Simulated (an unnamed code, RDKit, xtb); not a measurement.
# C5H9NO2: which of the isomers drawn lies lowest?

A sample of isomers of C5H9NO2 is drawn. Aim: find which of them has the lowest free energy at 298.15 K, then its properties. The sample is small against all isomers, and the most stable one of this formula need not be in it.

Plan: many cheap relaxations first (GFN2-xTB), then density-functional screening, relaxation at B3LYP-D3(BJ)/def2-SVP, vibrations (at GFN2-xTB) and a final energy. The numbers are computed, not measured.

### 1 Possible bonding patterns

Isomers were taken from a list of plausible structures; this is a sample, not all of them. That gives 4 candidates.

```tsv
label	SMILES	spin
c031	C=COCCC(=N)O	singlet
c033	C=COC/C=C(/N)O	singlet
c207	C=COC/C=C(\N)O	singlet
c356	C=COCCC(N)=O	singlet
```

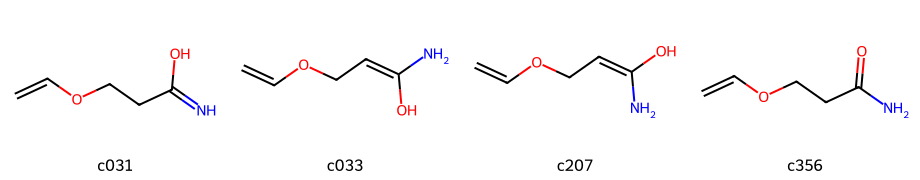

Structural formulas of the candidates.

Candidates are built by distance geometry, with a force field where one applies, in up to four conformers (letters a to d).

### 2 Search with GFN2-xTB

All 16 starts are relaxed the same way. One of them, c207b (taken from a list of tautomers, embedded by distance geometry and MMFF94), in full:

start.xyz

```xyz
17
c207b
C      0.157987     3.968980     0.373405
C      1.367609     3.547045     0.675020
C      0.962275     1.282787     0.144951
C      1.771072    -0.056445     0.132294
C      1.470754    -1.178153     0.782049
N      0.415967    -1.367198     1.598819
O      1.916444     2.294271     0.629461
O      2.267811    -2.266696     0.668051
H     -0.622111     3.300849     0.002657
H     -0.098795     5.017596     0.431548
H      2.128550     4.216543     1.067332
H      0.116897     1.168090     0.800892
H      0.650493     1.461154    -0.860229
H      2.675607    -0.025727    -0.477844
H      0.512339    -2.187846     2.170857
H      0.187793    -0.573062     2.170113
H      2.986427    -2.119445     0.045614
```

Run with:

```console
$ xtb start.xyz --gfn 2 --opt
```

What it wrote, cut to the lines that bear on the results:

```text
* xtb version 6.7.1
[...]
          :  # basis functions                  41          :
[...]
          :  # electrons                        46          :
[...]
          :  Hamiltonian                  GFN2-xTB          :
[...]
          :  net charge                          0          :
          :  unpaired electrons                  0          :
[...]
   *** convergence criteria satisfied after 11 iterations ***
[...]
   *** GEOMETRY OPTIMIZATION CONVERGED AFTER 36 ITERATIONS ***
[...]
   *** convergence criteria satisfied after 3 iterations ***
[...]
         ::                     SUMMARY                     ::
         :::::::::::::::::::::::::::::::::::::::::::::::::::::
         :: total energy             -26.291051404372 Eh    ::
         :: gradient norm              0.000697333217 Eh/a0 ::
         :: HOMO-LUMO gap              4.483059492915 eV    ::
         ::.................................................::
         :: SCC energy               -26.613652825386 Eh    ::
         :: -> isotropic ES            0.045480916474 Eh    ::
         :: -> anisotropic ES          0.003718599580 Eh    ::
         :: -> anisotropic XC          0.007412453173 Eh    ::
         :: -> dispersion             -0.010667580827 Eh    ::
         :: repulsion energy           0.322601421014 Eh    ::
         :: add. restraining           0.000000000000 Eh    ::
         :: total charge               0.000000000000 e     ::
         :::::::::::::::::::::::::::::::::::::::::::::::::::::
[...]
        23        2.0000           -0.3510705              -9.5531 (HOMO)
        24                         -0.1863211              -5.0701 (LUMO)
[...]
     #   Z          covCN         q      C6AA      α(0)
     1   6 C        2.833    -0.142    31.642     9.218
     2   6 C        2.782     0.100    25.762     8.314
     3   6 C        3.699     0.085    19.326     6.287
     4   6 C        2.891    -0.152    31.923     9.263
     5   6 C        2.748     0.205    23.645     7.962
     6   7 N        2.638    -0.286    27.375     7.771
     7   8 O        1.703    -0.280    18.642     5.829
     8   8 O        1.661    -0.403    20.898     6.171
     9   1 H        0.926     0.038     2.469     2.457
    10   1 H        0.926     0.036     2.500     2.473
    11   1 H        0.925     0.041     2.430     2.438
    12   1 H        0.923     0.029     2.608     2.525
    13   1 H        0.924     0.033     2.549     2.497
    14   1 H        0.926     0.025     2.651     2.546
[...]
molecular dipole:
                 x           y           z       tot (Debye)
 q only:       -0.050      -0.243      -0.016
   full:        0.130      -0.048      -0.139       0.499
molecular quadrupole (traceless):
[...]
          | TOTAL ENERGY              -26.291051404372 Eh   |
          | GRADIENT NORM               0.000697333217 Eh/α |
          | HOMO-LUMO GAP               4.483059492915 eV   |
           -------------------------------------------------
[...]
```

### 3 What the search left

16 of the 16 relaxations converged; the search merged 1 into others by its test of bonds and energy. 15 distinct structures remain:

```tsv
label	start	SMILES after	spin	energy (kcal/mol)
c356c	drawn	C=COCCC(N)=O	singlet	0.0
c356b	drawn	C=COCCC(N)=O	singlet	1.3
c356d	drawn	C=COCCC(N)=O	singlet	3.3
c031a	drawn	C=COCCC(=N)O	singlet	11.0
c031b	drawn	C=COCCC(=N)O	singlet	11.3
c031d	drawn	C=COCCC(=N)O	singlet	12.0
c031c	drawn	C=COCCC(=N)O	singlet	13.0
c207b	drawn	C=COC/C=C(\N)O	singlet	19.6
c033b	drawn	C=COC/C=C(/N)O	singlet	20.6
c207a	drawn	C=COC/C=C(\N)O	singlet	21.3
c207d	drawn	C=COC/C=C(\N)O	singlet	21.4
c207c	drawn	C=COC/C=C(\N)O	singlet	22.1
c033a	drawn	C=COC/C=C(/N)O	singlet	22.3
c033d	drawn	C=COC/C=C(/N)O	singlet	24.4
c033c	drawn	C=COC/C=C(/N)O	singlet	24.4
```

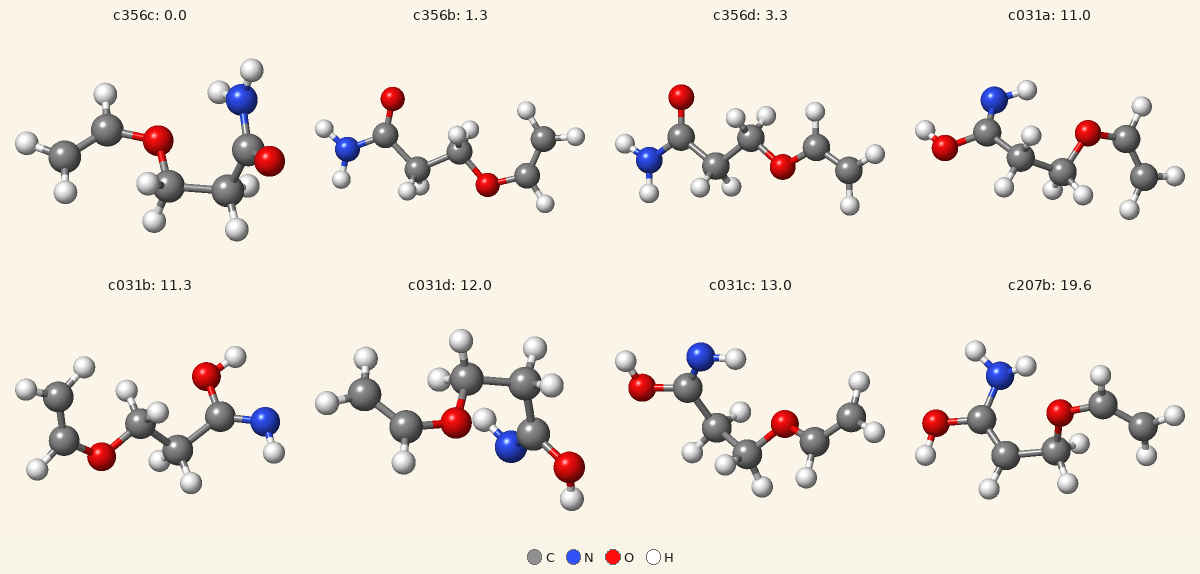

The 8 lowest minima that did not fall apart, with their GFN2-xTB energies in kcal/mol.

### 4 Second filter: single points

A choice of the minima (the low ones first, few conformers of a pattern, up to a cap) and the lowest that fell apart get a single point at r2SCAN-D4/def2-SVP on the tight-binding geometry, and one at HF/STO-3G for comparison. Some singlets are also tried as triplets at the same geometry (label ending in t). Within 40 kcal/mol but not screened, among others: c356d, c031d, c031c, c207d, c207c, c033d, c033c. The first, c356c:

input.yaml

```yaml
crystal:
  periodic: [false, false, false]
  atoms:
    - symbol: C
      position_ang: [0.261358, -2.045953, 1.577379]
    - symbol: C
      position_ang: [0.011758, -0.754575, 1.714913]
    - symbol: C
      position_ang: [-0.218397, -0.270898, -0.596655]
    - symbol: C
      position_ang: [-0.512710, 0.917936, -1.509750]
    - symbol: C
      position_ang: [0.658975, 1.891737, -1.590349]
    - symbol: N
      position_ang: [0.970199, 2.460793, -0.406745]
    - symbol: O
      position_ang: [-0.227682, 0.168975, 0.750802]
    - symbol: O
      position_ang: [1.236459, 2.147613, -2.622080]
    - symbol: H
      position_ang: [0.306550, -2.544551, 0.626581]
    - symbol: H
      position_ang: [0.431573, -2.651737, 2.446894]
    - symbol: H
      position_ang: [-0.029396, -0.278360, 2.685919]
    - symbol: H
      position_ang: [-0.987766, -1.042666, -0.733036]
    - symbol: H
      position_ang: [0.759765, -0.706272, -0.840980]
    - symbol: H
      position_ang: [-1.389681, 1.447106, -1.133195]
    - symbol: H
      position_ang: [-0.719685, 0.554677, -2.515848]
    - symbol: H
      position_ang: [0.556537, 2.115723, 0.443529]
    - symbol: H
      position_ang: [1.775766, 3.062339, -0.354884]
basis:
  gaussian: {orbitals: def2-SVP}
scf: {lower_state_search: off}
hamiltonian: {xc: r2scan, dispersion: d4}
output: {orbitals: {seedname: orbitals}}
```

Run with:

```console
$ dft run input.yaml --threads 2 --pin off --max-ram 5220MiB --events-out events.jsonl --progress --plain --runs-dir runs
```

What it wrote, cut to the lines that bear on the results:

```text
Warning: RAYON_NUM_THREADS=2 ignored (pool sized by the plan → 2); use --threads N
Functional definition: r2SCAN
  name "r2SCAN"
[...]
1770 factors; their error is unknown
[...]
mean field -10901.26820516 eV, -400.6142173946 hartree, gradient 4.8e-6 eV, S^2 0.000000; 0 other end points of the search recorded, 0 dependent functions left out
reference -10901.26821615 eV, -400.6142177986 hartree; 31, 31 occupied and 126, 126 virtual orbitals, 1770 factors
Total energy: -10901.36935518 eV, -400.6179345894 hartree
Checks for a lower state left out: stability, starts, cluster_reference, orbital_swaps, neighbouring_geometries, increment
```

Run time: 2.8 s. Hardware: 2 threads of Intel Xeon at 2.70GHz, shared host; peak memory 0.21 GiB.

Relative energies in kcal/mol, each column from its lowest structure that stays in one piece:

```tsv
label	SMILES	spin	GFN2-xTB	HF/STO-3G	r2SCAN-D4/def2-SVP
c356c	C=COCCC(N)=O	singlet	0.0	0.0	0.0
c356b	C=COCCC(N)=O	singlet	1.3	1.2	1.0
c031a	C=COCCC(=N)O	singlet	11.0	7.5	15.8
c031b	C=COCCC(=N)O	singlet	11.3	8.3	16.6
c207b	C=COC/C=C(\N)O	singlet	19.6	21.8	25.0
c033b	C=COC/C=C(/N)O	singlet	20.6	19.4	26.3
c207a	C=COC/C=C(\N)O	singlet	21.3	23.1	28.8
c033a	C=COC/C=C(/N)O	singlet	22.3	23.6	29.0
c356ct	C=COCCC(N)=O	triplet	–	–	101.5
c031at	C=COCCC(=N)O	triplet	–	–	117.3
```

### 5 Refinement at B3LYP-D3(BJ)/def2-SVP

3 candidates are relaxed at B3LYP-D3(BJ)/def2-SVP (chosen among the lowest in one piece, one conformer a pattern). The first, c356c:

input.yaml

```yaml
crystal:
  periodic: [false, false, false]
  atoms:
    - {symbol: C, position_ang: [0.261358, -2.045953, 1.577379]}
    - {symbol: C, position_ang: [0.011758, -0.754575, 1.714913]}
    - {symbol: C, position_ang: [-0.218397, -0.270898, -0.596655]}
    - {symbol: C, position_ang: [-0.512710, 0.917936, -1.509750]}
    - {symbol: C, position_ang: [0.658975, 1.891737, -1.590349]}
    - {symbol: "N", position_ang: [0.970199, 2.460793, -0.406745]}
    - {symbol: O, position_ang: [-0.227682, 0.168975, 0.750802]}
    - {symbol: O, position_ang: [1.236459, 2.147613, -2.622080]}
    - {symbol: H, position_ang: [0.306550, -2.544551, 0.626581]}
    - {symbol: H, position_ang: [0.431573, -2.651737, 2.446894]}
    - {symbol: H, position_ang: [-0.029396, -0.278360, 2.685919]}
    - {symbol: H, position_ang: [-0.987766, -1.042666, -0.733036]}
    - {symbol: H, position_ang: [0.759765, -0.706272, -0.840980]}
    - {symbol: H, position_ang: [-1.389681, 1.447106, -1.133195]}
    - {symbol: H, position_ang: [-0.719685, 0.554677, -2.515848]}
    - {symbol: H, position_ang: [0.556537, 2.115723, 0.443529]}
    - {symbol: H, position_ang: [1.775766, 3.062339, -0.354884]}
basis:
  gaussian:
    orbitals: def2-SVP
hamiltonian:
  xc: {name: B3LYP}
  dispersion: d3bj
scf:
  lower_state_search: off
relax:
  f_tol: 0.006
```

Run with:

```console
$ dft run input.yaml --threads 2 --pin off --max-ram 5220MiB --events-out events.jsonl --progress --plain --runs-dir runs
```

What it wrote, cut to the lines that bear on the results:

```text
Warning: RAYON_NUM_THREADS=2 ignored (pool sized by the plan → 2); use --threads N
[...]
Functional definition: B3LYP
  name "B3LYP"
[...]
1771 factors; integrals over basis functions are off by at most 4.0e-4 eV
[...]
mean field -10907.46111209 eV, -400.8418025265 hartree, gradient 7.5e-6 eV, S^2 0.000000; 0 other end points of the search recorded, 0 dependent functions left out
[...]
reference -10907.46138469 eV, -400.8418125443 hartree; 31, 31 occupied and 126, 126 virtual orbitals, 1771 factors
relax step   1: F+E_penalty+E_count = -10908.10179854 eV  Δ(F+E_penalty+E_count) = +0.000e0 eV  max|allowed force component| = 8.480e-1 eV/Å  Δτ_max = 0.0000 Å  (17 SCF iters, accepted)
[...]
relax step   4: F+E_penalty+E_count = -10908.15384318 eV  Δ(F+E_penalty+E_count) = -3.933e-3 eV  max|allowed force component| = 8.116e-2 eV/Å  Δτ_max = 0.0259 Å  (21 SCF iters, accepted)
[...]
Atom 8 at     0.325503    -2.547458     0.643051 Å, force    -0.001493    -0.000441    -0.000249 eV/Å
Atom 9 at     0.360007    -2.649134     2.505593 Å, force    -0.000599     0.000441    -0.000085 eV/Å
Atom 10 at    -0.137682    -0.268894     2.722354 Å, force    -0.002301    -0.001382     0.000549 eV/Å
Atom 11 at    -0.935558    -1.075912    -0.740117 Å, force    -0.000977     0.000273    -0.000412 eV/Å
Atom 12 at     0.807827    -0.702605    -0.795933 Å, force     0.000880     0.000481     0.000318 eV/Å
Atom 13 at    -1.433715     1.366315    -1.201371 Å, force     0.000226     0.000854    -0.001075 eV/Å
Atom 14 at    -0.631211     0.523005    -2.540978 Å, force     0.000130    -0.000257    -0.000671 eV/Å
Atom 15 at     0.811457     1.936152     0.453866 Å, force     0.000581    -0.001589     0.002374 eV/Å
Atom 16 at     1.829410     3.084957    -0.411246 Å, force     0.003034     0.003583    -0.001416 eV/Å
Dipole moment:    -0.098853    -0.341176     0.633868 e Å
Checks for a lower state left out: stability, starts, cluster_reference, orbital_swaps, neighbouring_geometries, increment
```

Run time: 79 s. Hardware: 2 threads of Intel Xeon at 2.70GHz, shared host; peak memory 0.43 GiB.

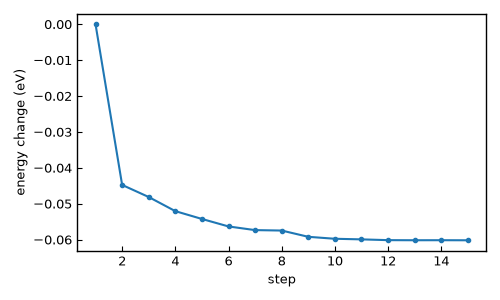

Energy along the run, all evaluated steps.

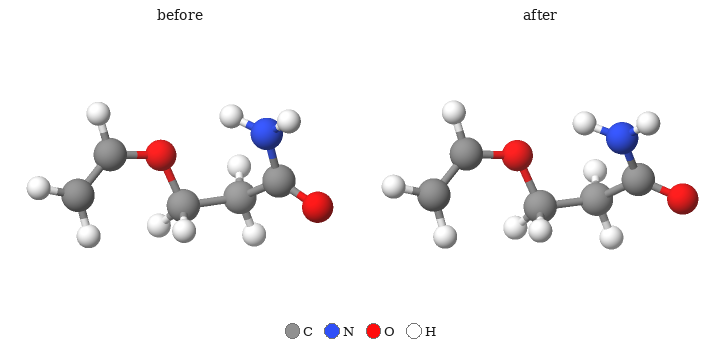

Before and after, at one scale.

After the run. Bond lengths: C1–C2 1.338 Å, C3–C4 1.521 Å, C4–C5 1.531 Å, C5–N6 1.362 Å, C2–O7 1.355 Å, C3–O7 1.425 Å, C5–O8 1.217 Å, C1–H9 1.090 Å, C1–H10 1.091 Å, C2–H11 1.094 Å, C3–H12 1.104 Å, C3–H13 1.105 Å, C4–H14 1.104 Å, C4–H15 1.098 Å, N6–H16 1.013 Å, N6–H17 1.013 Å. Some angles: C1–C2–O7 127.9°, C3–C4–C5 116.2°, C4–C3–O7 109.3°, C4–C5–N6 114.9°, C4–C5–O8 121.8°, N6–C5–O8 123.3°, C2–O7–C3 118.0°, C1–C2–H11 122.0°, O7–C2–H11 110.1°, C2–C1–H9 123.7°.

### 6 The relaxed candidates

```tsv
label	spin	r2SCAN-D4/def2-SVP (kcal/mol)	B3LYP-D3(BJ)/def2-SVP, relaxed (kcal/mol)	time
c356c	singlet	0.0	0.0	79 s
c031a	singlet	15.8	15.1	84 s
c207b	singlet	25.0	25.1	61 s
```

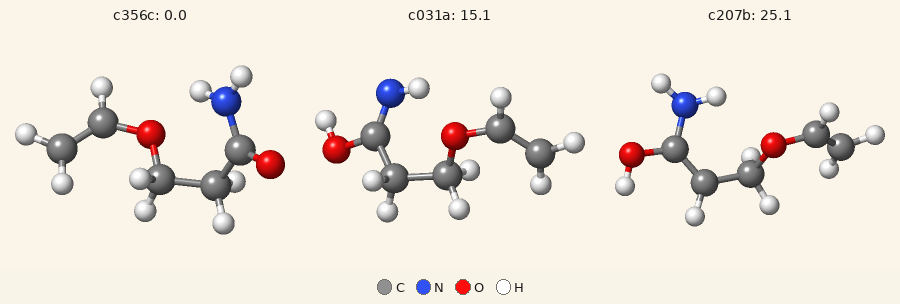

The relaxed structures, with energies at B3LYP-D3(BJ)/def2-SVP in kcal/mol.

### 7 Vibrations and thermal terms

The lowest few go on as finalists. In this search the thermal terms come from GFN2-xTB at its own nearest minimum. The first, c356c:

start.xyz

```xyz
17
c356c
C      0.226694    -2.046524     1.606479
C     -0.047180    -0.743419     1.740784
C     -0.190594    -0.274242    -0.591859
C     -0.487093     0.895235    -1.517723
C      0.592467     1.977532    -1.607010
N      1.112765     2.369396    -0.411272
O     -0.251495     0.170089     0.760768
O      0.932020     2.457393    -2.672890
H      0.325503    -2.547458     0.643051
H      0.360007    -2.649134     2.505593
H     -0.137682    -0.268894     2.722354
H     -0.935558    -1.075912    -0.740117
H      0.807827    -0.702605    -0.795933
H     -1.433715     1.366315    -1.201371
H     -0.631211     0.523005    -2.540978
H      0.811457     1.936152     0.453866
H      1.829410     3.084957    -0.411246
```

Run with:

```console
$ xtb start.xyz --gfn 2 --ohess tight
```

What it wrote, cut to the lines that bear on the results:

```text
* xtb version 6.7.1
[...]
          :  # basis functions                  41          :
[...]
          :  # electrons                        46          :
[...]
          :  Hamiltonian                  GFN2-xTB          :
[...]
          :  net charge                          0          :
          :  unpaired electrons                  0          :
[...]
   *** convergence criteria satisfied after 11 iterations ***
[...]
   *** GEOMETRY OPTIMIZATION CONVERGED AFTER 19 ITERATIONS ***
[...]
   *** convergence criteria satisfied after 3 iterations ***
[...]
         ::                     SUMMARY                     ::
         :::::::::::::::::::::::::::::::::::::::::::::::::::::
         :: total energy             -26.322336091768 Eh    ::
         :: gradient norm              0.000317045948 Eh/a0 ::
         :: HOMO-LUMO gap              5.052578600100 eV    ::
         ::.................................................::
         :: SCC energy               -26.639556208847 Eh    ::
         :: -> isotropic ES            0.054976687207 Eh    ::
         :: -> anisotropic ES          0.002802373425 Eh    ::
         :: -> anisotropic XC          0.007337803553 Eh    ::
         :: -> dispersion             -0.010561173565 Eh    ::
         :: repulsion energy           0.317220117079 Eh    ::
         :: add. restraining           0.000000000000 Eh    ::
         :: total charge              -0.000000000000 e     ::
         :::::::::::::::::::::::::::::::::::::::::::::::::::::
[...]
        23        2.0000           -0.3932032             -10.6996 (HOMO)
        24                         -0.2075244              -5.6470 (LUMO)
[...]
molecular dipole:
                 x           y           z       tot (Debye)
 q only:       -0.395      -0.309       1.108
   full:       -0.423      -0.503       1.356       3.831
molecular quadrupole (traceless):
[...]
          | TOTAL ENERGY              -26.322336091783 Eh   |
          | TOTAL ENTHALPY            -26.175817639997 Eh   |
          | TOTAL FREE ENERGY         -26.219848349392 Eh   |
          | GRADIENT NORM               0.000317480582 Eh/α |
[...]
```

### 8 Thermal terms of the finalists

As xtb prints them, at 298.15 K, with its own treatment of low modes:

```tsv
label	SMILES	spin	lowest mode (cm⁻¹)	zero-point (kcal/mol)	G − E (kcal/mol)
c356c	C=COCCC(N)=O	singlet	36	85.6	64.3
c031a	C=COCCC(=N)O	singlet	29	85.7	64.3
c207b	C=COC/C=C(\N)O	singlet	52	85.0	63.7
```

### 9 Last filter: a higher level

Single points at CCSD(T)/def2-SVP + MP2/def2-TZVPP - MP2/def2-SVP on the refined geometries decide the order.

c356c, CCSD(T)/def2-SVP:

input.yaml

```yaml
crystal:
  periodic: [false, false, false]
  atoms:
    - {symbol: C, position_ang: [0.226694, -2.046524, 1.606479]}
    - {symbol: C, position_ang: [-0.047180, -0.743419, 1.740784]}
    - {symbol: C, position_ang: [-0.190594, -0.274242, -0.591859]}
    - {symbol: C, position_ang: [-0.487093, 0.895235, -1.517723]}
    - {symbol: C, position_ang: [0.592467, 1.977532, -1.607010]}
    - {symbol: "N", position_ang: [1.112765, 2.369396, -0.411272]}
    - {symbol: O, position_ang: [-0.251495, 0.170089, 0.760768]}
    - {symbol: O, position_ang: [0.932020, 2.457393, -2.672890]}
    - {symbol: H, position_ang: [0.325503, -2.547458, 0.643051]}
    - {symbol: H, position_ang: [0.360007, -2.649134, 2.505593]}
    - {symbol: H, position_ang: [-0.137682, -0.268894, 2.722354]}
    - {symbol: H, position_ang: [-0.935558, -1.075912, -0.740117]}
    - {symbol: H, position_ang: [0.807827, -0.702605, -0.795933]}
    - {symbol: H, position_ang: [-1.433715, 1.366315, -1.201371]}
    - {symbol: H, position_ang: [-0.631211, 0.523005, -2.540978]}
    - {symbol: H, position_ang: [0.811457, 1.936152, 0.453866]}
    - {symbol: H, position_ang: [1.829410, 3.084957, -0.411246]}
basis:
  gaussian: {orbitals: def2-SVP}
correlation: {method: ccsd_t, frozen_orbitals: {"N": 1, H: 0, C: 1, O: 1}}
```

Run with:

```console
$ dft run input.yaml --threads 2 --pin off --max-ram 5220MiB --events-out events.jsonl --progress --plain --runs-dir runs
```

What it wrote, cut to the lines that bear on the results:

```text
Warning: RAYON_NUM_THREADS=2 ignored (pool sized by the plan → 2); use --threads N
Functional definition: HF
  name "HF"
[...]
1599 factors; integrals over basis functions are off by at most 1.5e-3 eV
[...]
mean field -10842.18884115 eV, -398.4430908127 hartree, gradient 7.4e-6 eV, S^2 0.000000; 0 other end points of the search recorded, 0 dependent functions left out
8 core orbitals not correlated: weight in the atoms' cores, before any rotation towards them, 1.000 or more for the frozen orbitals, at most 0.000 for the correlated occupied ones
reference -10842.18884115 eV, -398.4430908127 hartree; 23, 23 occupied and 126, 126 virtual orbitals, 1599 factors
second order -32.79090406 eV of doubles, -0.00000000 eV of singles
cycle   1  -33.38060757 eV  change   -5.9e-1 eV  update   1.4e-1
[...]
cycle   9  -34.48687329 eV  change   -5.3e-6 eV  update   3.3e-5
perturbative correction -1.13886964 eV, -0.0418526873 hartree
Total energy: -10877.81458408 eV, -399.7523127173 hartree
```

Run time: 83 s. Hardware: 2 threads of Intel Xeon at 2.70GHz, shared host; peak memory 1.8 GiB.

(Continued in part 2 of 2.)
